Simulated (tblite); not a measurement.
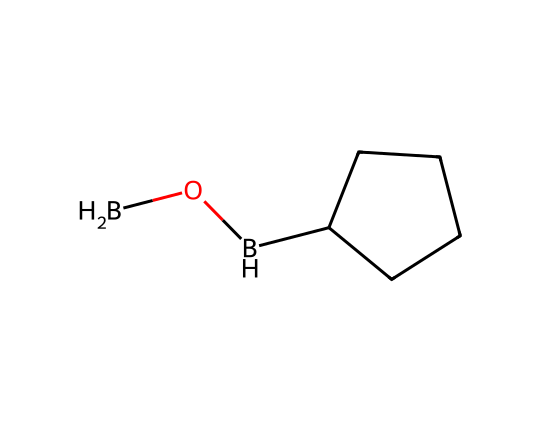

Source: calculation with tblite.

A structural formula.

**Write the SMILES.**

BOBC1CCCC1

**Give the formula, hydrogens included.**

C5H12B2O.

**An optimisation with GFN2-xTB gave a structure of which point group?**

C1. Other conformers may differ.

The GFN2-xTB harmonic vibrations run behind this (20 atoms in its input) took 1.1 s on one thread of Arm Neoverse N1, with a peak memory of 0.18 GiB. The host was shared with other jobs, which can slow a run.
